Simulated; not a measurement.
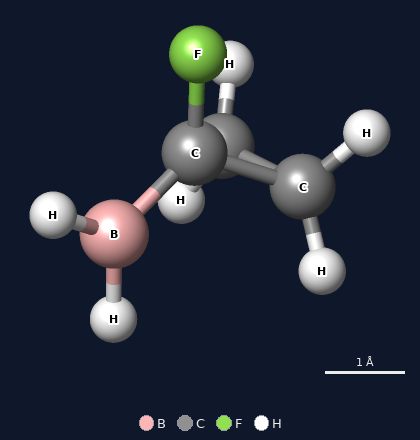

Fig. 1: The input geometry (ball-and-stick view, seen at a tilt). Bond lengths as drawn: B–C 1.53 Å, B–H 1.21 Å, C–C 1.49 to 1.54 Å, C–F 1.40 Å and C–H 1.10 Å.

**Run report: C3H6BF, geometry relaxation**

- system: C3H6BF, SMILES BC1(F)CC1
- method: RHF/def2-SVPD

The program's output
```
The last accepted step is kept in [file] (removed where the run ends without a failure and the disk answers)
Engine: dft, aarch64-unknown-linux-gnu
Functional definition: HF
  exchange = exact_x
  correlation = 0
1646 factors; integrals over basis functions are off by at most 2.4e-4 eV
mean field evaluation 1: about -6555.0617 eV, gradient 2.9e1 eV
mean field evaluation 2: about -6555.1348 eV, gradient 2.9e1 eV
mean field evaluation 4: about -6557.5767 eV, gradient 4.1e0 eV
mean field evaluation 8: about -6557.6242 eV, gradient 4.6e-4 eV
mean field -6557.62417994 eV, -240.9882436955 hartree, gradient 1.4e-5 eV, S^2 0.000000; 0 other end points of the search recorded, 0 dependent functions left out
the calculation of the forces begins
reference -6557.62417994 eV, -240.9882436955 hartree; 19, 19 occupied and 132, 132 virtual orbitals, 1646 factors
relax step   1: F+E_penalty+E_count = -6557.62417994 eV  Δ(F+E_penalty+E_count) = +0.000e0 eV  max|allowed force component| = 1.541e0 eV/Å  Δτ_max = 0.0000 Å  (33 SCF iters, accepted)
these checks for a lower state are left out or cut short: starts, cluster_reference, orbital_swaps, neighbouring_geometries, increment
1646 factors; integrals over basis functions are off by at most 2.4e-4 eV
mean field evaluation 16: about -6557.6904 eV, gradient 3.2e-3 eV
mean field -6557.69043261 eV, -240.9906784363 hartree, gradient 3.2e-5 eV, S^2 0.000000; 0 other end points of the search recorded, 0 dependent functions left out
the calculation of the forces begins
reference -6557.69043261 eV, -240.9906784363 hartree; 19, 19 occupied and 132, 132 virtual orbitals, 1646 factors
relax step   2: F+E_penalty+E_count = -6557.69043261 eV  Δ(F+E_penalty+E_count) = -6.625e-2 eV  max|allowed force component| = 8.324e-1 eV/Å  Δτ_max = 0.0277 Å  (33 SCF iters, accepted)
these checks for a lower state are left out or cut short: starts, cluster_reference, orbital_swaps, neighbouring_geometries, increment
1646 factors; integrals over basis functions are off by at most 2.4e-4 eV
mean field -6557.70168996 eV, -240.9910921363 hartree, gradient 3.1e-5 eV, S^2 0.000000; 0 other end points of the search recorded, 0 dependent functions left out
the calculation of the forces begins
reference -6557.70168996 eV, -240.9910921363 hartree; 19, 19 occupied and 132, 132 virtual orbitals, 1646 factors
relax step   3: F+E_penalty+E_count = -6557.70168996 eV  Δ(F+E_penalty+E_count) = -1.126e-2 eV  max|allowed force component| = 5.287e-2 eV/Å  Δτ_max = 0.0199 Å  (34 SCF iters, accepted)
these checks for a lower state are left out or cut short: starts, cluster_reference, orbital_swaps, neighbouring_geometries, increment
1646 factors; integrals over basis functions are off by at most 2.4e-4 eV
mean field evaluation 32: about -6557.7022 eV, gradient 3.2e-5 eV
mean field -6557.70215259 eV, -240.9911091376 hartree, gradient 3.2e-5 eV, S^2 0.000000; 0 other end points of the search recorded, 0 dependent functions left out
the calculation of the forces begins
reference -6557.70215259 eV, -240.9911091376 hartree; 19, 19 occupied and 132, 132 virtual orbitals, 1646 factors
relax step   4: F+E_penalty+E_count = -6557.70215259 eV  Δ(F+E_penalty+E_count) = -4.626e-4 eV  max|allowed force component| = 4.684e-2 eV/Å  Δτ_max = 0.0083 Å  (34 SCF iters, accepted)
these checks for a lower state are left out or cut short: starts, cluster_reference, orbital_swaps, neighbouring_geometries, increment
1646 factors; integrals over basis functions are off by at most 2.4e-4 eV
mean field -6557.70246152 eV, -240.9911204903 hartree, gradient 9.3e-6 eV, S^2 0.000000; 0 other end points of the search recorded, 0 dependent functions left out
the calculation of the forces begins
reference -6557.70246152 eV, -240.9911204903 hartree; 19, 19 occupied and 132, 132 virtual orbitals, 1646 factors
relax step   5: F+E_penalty+E_count = -6557.70246152 eV  Δ(F+E_penalty+E_count) = -3.089e-4 eV  max|allowed force component| = 6.450e-3 eV/Å  Δτ_max = 0.0163 Å  (27 SCF iters, accepted)
these checks for a lower state are left out or cut short: starts, cluster_reference, orbital_swaps, neighbouring_geometries, increment
1646 factors; integrals over basis functions are off by at most 2.4e-4 eV
mean field -6557.70247264 eV, -240.9911208993 hartree, gradient 2.6e-5 eV, S^2 0.000000; 0 other end points of the search recorded, 0 dependent functions left out
the calculation of the forces begins
reference -6557.70247264 eV, -240.9911208993 hartree; 19, 19 occupied and 132, 132 virtual orbitals, 1646 factors
relax step   6: F+E_penalty+E_count = -6557.70247264 eV  Δ(F+E_penalty+E_count) = -1.113e-5 eV  max|allowed force component| = 4.187e-3 eV/Å  Δτ_max = 0.0045 Å  (25 SCF iters, accepted)
these checks for a lower state are left out or cut short: starts, cluster_reference, orbital_swaps, neighbouring_geometries, increment
1646 factors; integrals over basis functions are off by at most 2.4e-4 eV
mean field -6557.70247320 eV, -240.9911209196 hartree, gradient 7.9e-5 eV, S^2 0.000000; 0 other end points of the search recorded, 0 dependent functions left out
the calculation of the forces begins
reference -6557.70247320 eV, -240.9911209196 hartree; 19, 19 occupied and 132, 132 virtual orbitals, 1646 factors
relax step   7: F+E_penalty+E_count = -6557.70247320 eV  Δ(F+E_penalty+E_count) = -5.509e-7 eV  max|allowed force component| = 3.719e-3 eV/Å  Δτ_max = 0.0014 Å  (23 SCF iters, accepted)
these checks for a lower state are left out or cut short: starts, cluster_reference, orbital_swaps, neighbouring_geometries, increment
1646 factors; integrals over basis functions are off by at most 2.4e-4 eV
mean field -6557.70247417 eV, -240.9911209554 hartree, gradient 4.6e-5 eV, S^2 0.000000; 0 other end points of the search recorded, 0 dependent functions left out
the calculation of the forces begins
reference -6557.70247417 eV, -240.9911209554 hartree; 19, 19 occupied and 132, 132 virtual orbitals, 1646 factors
relax step   8: F+E_penalty+E_count = -6557.70247417 eV  Δ(F+E_penalty+E_count) = -9.750e-7 eV  max|allowed force component| = 3.580e-4 eV/Å  Δτ_max = 0.0004 Å  (21 SCF iters, accepted)
1646 factors; integrals over basis functions are off by at most 2.4e-4 eV
mean field evaluation 64: about -6557.7025 eV, gradient 7.3e-6 eV
```

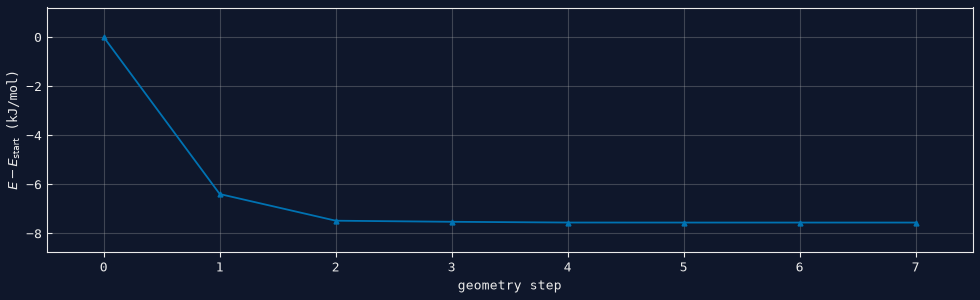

Fig. 2: Progress of the relaxation, step by step (the first geometry is step 0 here and step 1 in the log).

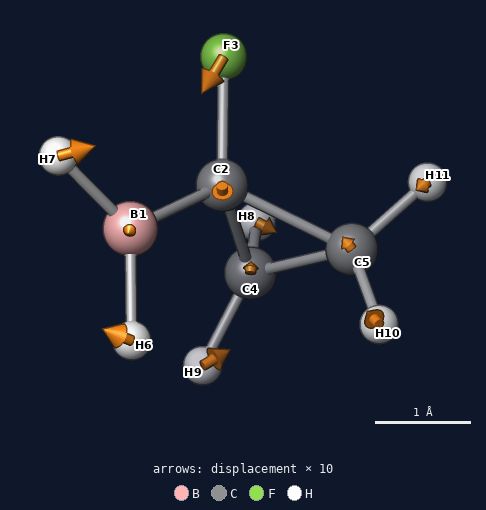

Fig. 3: The starting structure with the displacements as orange arrows, magnified 10 times (ball-and-stick view, seen at a tilt). The two geometries are laid on each other by the best rigid fit. The energy falls by 7.55 kJ/mol in 7 geometry steps. The largest force component goes from 1.5 to 0.00036 eV/Å. F3 moves most after the best rigid fit: 0.047 Å. By element the largest moves are F 0.047 Å, H 0.043 Å, C 0.028 Å, B 0.011 Å. Among the contacts that change: C2–C4 1.541 → 1.510 Å, C2–F3 1.397 → 1.366 Å, B1–C2 1.525 → 1.547 Å, C4–H8 1.098 → 1.081 Å. Among the angles that change: B1–C2–F3 118.6° → 116.6°. (Atoms are counted from 1 in the order of the input.)

```
mean field -6557.70247417 eV, -240.9911209554 hartree, gradient 4.6e-5 eV, S^2 0.000000; 1 other end points of the search recorded, 0 dependent functions left out
the calculation of the forces begins
reference -6557.70247417 eV, -240.9911209554 hartree; 19, 19 occupied and 132, 132 virtual orbitals, 1646 factors
Total energy: -6557.70247417 eV, -240.9911209554 hartree
Atom 0 at    -0.018181     1.632976     0.221822 Å, force    -0.000111     0.000265    -0.000100 eV/Å
Atom 1 at    -0.354137     0.227256    -0.330484 Å, force    -0.000179     0.000235     0.000137 eV/Å
Atom 2 at    -1.305573     0.165971    -1.309251 Å, force     0.000165    -0.000116     0.000127 eV/Å
Atom 3 at    -0.342402    -0.987673     0.566231 Å, force     0.000358     0.000151    -0.000001 eV/Å
Atom 4 at     0.711911    -0.833302    -0.468310 Å, force    -0.000086     0.000004     0.000237 eV/Å
Atom 5 at     0.812450     1.717775     1.080960 Å, force     0.000081     0.000028     0.000052 eV/Å
Atom 6 at    -0.567690     2.610165    -0.192170 Å, force     0.000087    -0.000272     0.000023 eV/Å
Atom 7 at    -1.134005    -1.697149     0.370989 Å, force    -0.000108    -0.000167    -0.000204 eV/Å
Atom 8 at    -0.089179    -0.859722     1.608991 Å, force    -0.000157     0.000007    -0.000043 eV/Å
Atom 9 at     1.722334    -0.594492    -0.168559 Å, force     0.000070     0.000040    -0.000079 eV/Å
Atom 10 at     0.629772    -1.438905    -1.359719 Å, force    -0.000121    -0.000176    -0.000147 eV/Å
Dipole moment:     0.278667    -0.156857     0.260581 e Å
```

Trajectory as extended XYZ (Å, eV, eV/Å), 8 frames, from step=1 to step=8
```
11
Properties=species:S:1:pos:R:3:forces:R:3 step=1 energy=-6557.62418
B    -0.0246    1.6253    0.2187    0.0829   0.7455   0.1972
C    -0.3512    0.2478   -0.3494   -0.2876  -1.5407  -0.4714
F    -1.3203    0.1488   -1.3508    0.8370   0.1592   0.8800
C    -0.3324   -0.9850    0.5756   -0.3132   0.2828  -0.1695
C     0.7240   -0.8440   -0.4618   -0.1723   0.2943  -0.2580
H     0.8273    1.6817    1.0799   -0.2575   0.0187  -0.2556
H    -0.5912    2.6251   -0.1595    0.1842  -0.2921   0.1242
H    -1.1552   -1.6837    0.3737    0.5179   0.3408   0.1672
H    -0.0893   -0.8332    1.6351   -0.1207  -0.1216  -0.6127
H     1.7506   -0.5881   -0.1697   -0.5853  -0.1863  -0.1577
H     0.6275   -1.4517   -1.3713    0.1148   0.2993   0.5563
11
Properties=species:S:1:pos:R:3:forces:R:3 step=2 energy=-6557.69043
B    -0.0240    1.6347    0.2181    0.0795   0.2658   0.1298
C    -0.3473    0.2409   -0.3411   -0.1804  -0.8324  -0.2532
F    -1.3048    0.1572   -1.3295    0.3235   0.0943   0.3441
C    -0.3375   -0.9849    0.5684   -0.0933   0.2218  -0.0982
C     0.7160   -0.8411   -0.4646   -0.0902   0.2049  -0.0650
H     0.8191    1.7054    1.0710   -0.0541   0.0160  -0.0525
H    -0.5863    2.6221   -0.1621    0.0288  -0.0893   0.0005
H    -1.1378   -1.6892    0.3701    0.0938   0.0984   0.0488
H    -0.0888   -0.8493    1.6146   -0.0240  -0.0260  -0.1257
H     1.7308   -0.6013   -0.1682   -0.1191  -0.0418  -0.0333
H     0.6260   -1.4518   -1.3560    0.0356   0.0883   0.1047
11
Properties=species:S:1:pos:R:3:forces:R:3 step=3 energy=-6557.70169
B    -0.0210    1.6305    0.2230    0.0366   0.0147  -0.0120
C    -0.3471    0.2271   -0.3362   -0.0212  -0.0049   0.0078
F    -1.2969    0.1582   -1.3158   -0.0204   0.0311  -0.0114
C    -0.3411   -0.9843    0.5663   -0.0198   0.0270  -0.0109
C     0.7137   -0.8372   -0.4675    0.0031   0.0238  -0.0084
H     0.8189    1.7146    1.0726   -0.0012   0.0022   0.0169
H    -0.5827    2.6066   -0.1740   -0.0207   0.0165  -0.0093
H    -1.1416   -1.6826    0.3727   -0.0054  -0.0529  -0.0018
H    -0.0899   -0.8516    1.6080    0.0155  -0.0085   0.0299
H     1.7237   -0.5991   -0.1687    0.0295  -0.0057   0.0150
H     0.6295   -1.4392   -1.3599    0.0038  -0.0431  -0.0157
11
Properties=species:S:1:pos:R:3:forces:R:3 step=4 energy=-6557.70215
B    -0.0168    1.6341    0.2195   -0.0412  -0.0175   0.0468
C    -0.3485    0.2286   -0.3360    0.0133  -0.0077   0.0060
F    -1.2992    0.1643   -1.3147   -0.0154   0.0145  -0.0134
C    -0.3423   -0.9840    0.5656   -0.0005   0.0083   0.0017
C     0.7125   -0.8364   -0.4685    0.0133  -0.0076  -0.0071
H     0.8159    1.7184    1.0766    0.0156   0.0041  -0.0119
H    -0.5832    2.6088   -0.1763    0.0129   0.0067  -0.0225
H    -1.1373   -1.6897    0.3719   -0.0074  -0.0054   0.0007
H    -0.0878   -0.8551    1.6076   -0.0035   0.0045   0.0110
H     1.7232   -0.6017   -0.1674    0.0101   0.0066  -0.0025
H     0.6288   -1.4443   -1.3578    0.0029  -0.0066  -0.0087
11
Properties=species:S:1:pos:R:3:forces:R:3 step=5 energy=-6557.70246
B    -0.0183    1.6331    0.2221   -0.0004   0.0013   0.0000
C    -0.3525    0.2276   -0.3317   -0.0027  -0.0051  -0.0047
F    -1.3037    0.1660   -1.3107   -0.0003   0.0032   0.0017
C    -0.3425   -0.9868    0.5659    0.0058   0.0015   0.0062
C     0.7121   -0.8343   -0.4685    0.0056   0.0035   0.0065
H     0.8142    1.7186    1.0794   -0.0013   0.0001  -0.0007
H    -0.5723    2.6092   -0.1884    0.0021   0.0013   0.0001
H    -1.1351   -1.6951    0.3711   -0.0032  -0.0030  -0.0002
H    -0.0889   -0.8585    1.6086   -0.0028  -0.0011  -0.0028
H     1.7227   -0.5966   -0.1681   -0.0026  -0.0003  -0.0027
H     0.6296   -1.4404   -1.3594   -0.0001  -0.0013  -0.0034
11
Properties=species:S:1:pos:R:3:forces:R:3 step=6 energy=-6557.70247
B    -0.0182    1.6331    0.2218   -0.0001  -0.0042  -0.0005
C    -0.3537    0.2273   -0.3309    0.0003   0.0032   0.0034
F    -1.3052    0.1661   -1.3096    0.0010  -0.0013  -0.0003
C    -0.3424   -0.9875    0.5662   -0.0023   0.0005  -0.0023
C     0.7120   -0.8336   -0.4683   -0.0029  -0.0006  -0.0029
H     0.8130    1.7179    1.0805   -0.0003   0.0008  -0.0001
H    -0.5690    2.6100   -0.1912    0.0006   0.0003   0.0000
H    -1.1343   -1.6967    0.3710    0.0013   0.0005   0.0003
H    -0.0892   -0.8594    1.6089    0.0002  -0.0001   0.0013
H     1.7225   -0.5951   -0.1684    0.0017   0.0010  -0.0002
H     0.6298   -1.4393   -1.3597    0.0006  -0.0001   0.0013
11
Properties=species:S:1:pos:R:3:forces:R:3 step=7 energy=-6557.70247
B    -0.0182    1.6330    0.2219    0.0000   0.0006   0.0004
C    -0.3541    0.2273   -0.3304    0.0012  -0.0023  -0.0037
F    -1.3052    0.1659   -1.3095   -0.0026   0.0011   0.0008
C    -0.3424   -0.9876    0.5663    0.0008  -0.0002  -0.0003
C     0.7119   -0.8333   -0.4683    0.0018   0.0004   0.0022
H     0.8125    1.7178    1.0810   -0.0001   0.0000  -0.0001
H    -0.5679    2.6101   -0.1920    0.0001   0.0001  -0.0001
H    -1.1340   -1.6971    0.3710    0.0001   0.0000  -0.0001
H    -0.0892   -0.8597    1.6090   -0.0002   0.0000   0.0002
H     1.7223   -0.5944   -0.1688   -0.0006  -0.0010   0.0006
H     0.6297   -1.4391   -1.3596   -0.0005   0.0013  -0.0001
11
Properties=species:S:1:pos:R:3:forces:R:3 step=8 energy=-6557.70247
B    -0.0182    1.6330    0.2218   -0.0001   0.0003  -0.0001
C    -0.3541    0.2273   -0.3305   -0.0002   0.0002   0.0001
F    -1.3056    0.1660   -1.3093    0.0002  -0.0001   0.0001
C    -0.3424   -0.9877    0.5662    0.0004   0.0002   0.0000
C     0.7119   -0.8333   -0.4683   -0.0001   0.0000   0.0002
H     0.8125    1.7178    1.0810    0.0001   0.0000   0.0001
H    -0.5677    2.6102   -0.1922    0.0001  -0.0003   0.0000
H    -1.1340   -1.6971    0.3710   -0.0001  -0.0002  -0.0002
H    -0.0892   -0.8597    1.6090   -0.0002   0.0000   0.0000
H     1.7223   -0.5945   -0.1686    0.0001   0.0000  -0.0001
H     0.6298   -1.4389   -1.3597   -0.0001  -0.0002  -0.0001
```

This output came from the following input.

Input
```yaml
crystal:
  periodic: [false, false, false]
  atoms:
    - { symbol: B, position_ang: [-0.024627, 1.625284, 0.218674] }
    - { symbol: C, position_ang: [-0.351191, 0.247754, -0.349418] }
    - { symbol: F, position_ang: [-1.320339, 0.148791, -1.350819] }
    - { symbol: C, position_ang: [-0.332428, -0.985049, 0.575629] }
    - { symbol: C, position_ang: [0.724041, -0.843995, -0.461824] }
    - { symbol: H, position_ang: [0.827316, 1.681733, 1.079915] }
    - { symbol: H, position_ang: [-0.591159, 2.625053, -0.159494] }
    - { symbol: H, position_ang: [-1.15518, -1.683686, 0.373728] }
    - { symbol: H, position_ang: [-0.089281, -0.833173, 1.635073] }
    - { symbol: H, position_ang: [1.750637, -0.58807, -0.169687] }
    - { symbol: H, position_ang: [0.627511, -1.451743, -1.371277] }
basis:
  gaussian: { orbitals: def2-SVPD }
hamiltonian:
  xc: hf
output:
  forces: true
relax:
  f_tol: 0.003
  max_steps: 120
```

Launched with:
```bash
dft run input.yaml --threads 1 --pin off --max-ram 2560MiB --backend cpu --events-out ev --progress --plain --runs-dir out
```

Key numbers

- outcome: converged
- total energy: −6557.7025 eV
- mean-field energy: −6557.7025 eV
- largest force (length of the vector) at the end: under 0.001 eV/Å
- hardware: 1 thread of Arm Neoverse V1, 24 GiB of memory available, shared host
- wall time: 50 s
- peak memory: 0.38 GiB
